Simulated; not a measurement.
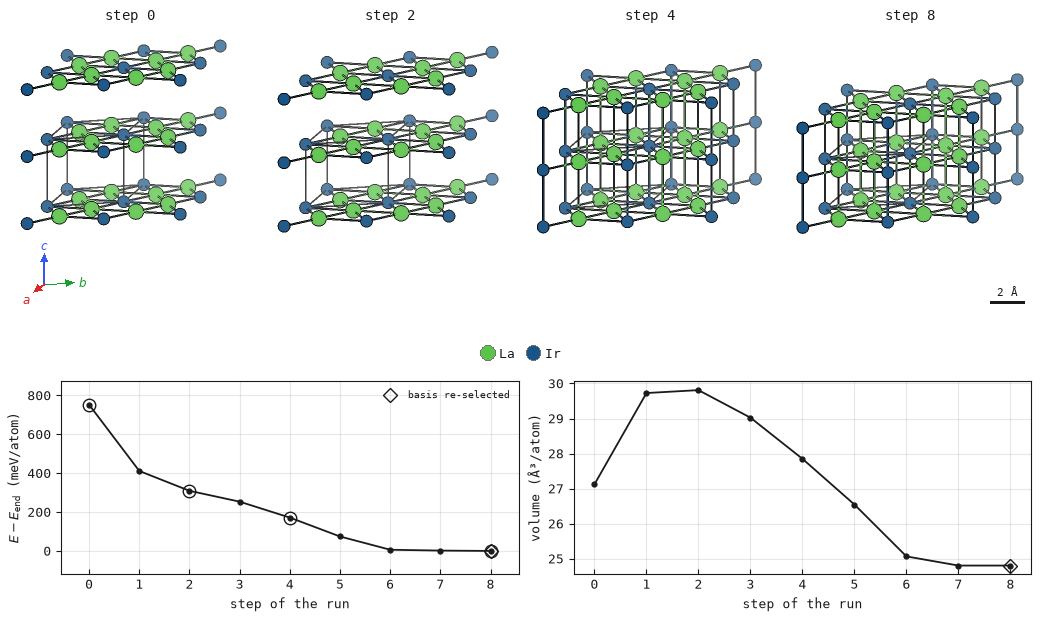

Frames of a relaxation of solid La₂Ir (a generated structure, set up in P6/mmm) (coarse preliminary run), marked on the history of the run. The picture is a ball-and-stick view of the cell of the calculation, repeated 2 × 2 × 2 with one cell outlined, seen slightly off an axis.

All numbers below come from an electronic-structure code, DFT PBE, scalar-relativistic, plane waves, PAW. Settings: plane-wave cutoff 420 eV; k-point mesh 6 × 6 × 4; occupations gaussian; smearing width 0.1 eV; no spin polarisation; cell and atoms relaxed; force threshold 0.04 eV/Å; at most 70 steps.

Question: What happens along the run?

Answer: Over 7 accepted moves (8 points after the start) the energy falls by 752 meV per atom. All forces vanish by symmetry, so only the cell relaxes. The pressure goes from 19.81 to −0.08 GPa. The SCF was repeated once at an unchanged geometry on a basis and grid sized afresh for the cell, which shifted the energy by 1.8 meV per atom at most. No atom moves by more than 0.005 Å relative to the cell. The drawn cell changes as follows: a = b 4.771 → 5.301 Å (+11.1 %), c 4.127 → 3.057 Å (−25.9 %); the volume changes by −8.5 %. Among the contacts that change: Ir–Ir 4.127 → 3.057 Å, La–La 4.127 → 3.057 Å, Ir–La 2.755 → 3.061 Å, La–La 2.755 → 3.061 Å. The space group stays P6/mmm (No. 191). The run took 19 s on 1 thread of Intel(R) Xeon(R) 6975P-C (Granite Rapids), on a shared host, peak memory 0.45 GiB. Energy changes below include the shifts from bases selected anew. From step 0 to 2: volume +9.9 %, energy −443 meV per atom. From step 2 to 4: volume −6.6 %, energy −138 meV per atom. From step 4 to 8: volume −10.9 %, energy −172 meV per atom.

Limits of the set-up: the k-point mesh may be coarse for a cell with partly filled bands.
